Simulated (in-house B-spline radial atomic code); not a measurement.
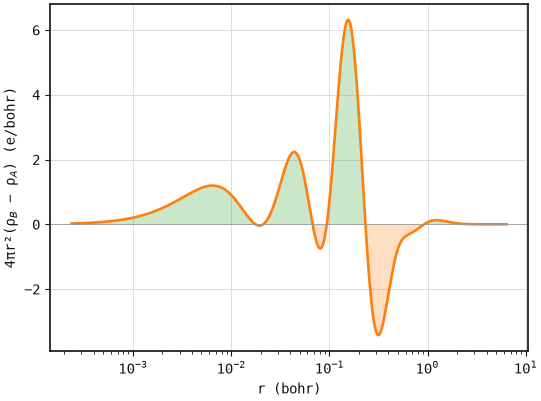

Po⁵⁺ (Z = 84, 79 electrons) was computed in two configurations: [Ne] 3s1 3p6 3d10 4s2 4p6 4d10 4f14 5s2 5p6 5d10 6s2; [Xe] 4f13 5d10 6s2 (4f5/2: 6, 4f7/2: 7). Method: Dirac-Hartree-Fock, average of configuration, Fermi nucleus, basis-set limit; computed with an in-house B-spline radial code.

The plot shows the radial density of run B less that of run A; on the logarithmic r axis, areas aren't charges.

> Which run is A and which is B? Where does the charge move?

A is [Ne] 3s1 3p6 3d10 4s2 4p6 4d10 4f14 5s2 5p6 5d10 6s2; B is [Xe] 4f13 5d10 6s2 (4f5/2: 6, 4f7/2: 7). B holds 0.70 electrons more than A where the difference is positive (most at r = 0.16 bohr) and 0.70 electrons fewer where it is negative (most at r = 0.32 bohr), with no net change. The energy of B less that of A is −3999 eV.

Run times: of two timed runs behind this, the shorter took 1.4 s of wall time and the longer 1.5 s, on one thread (processor not recorded).
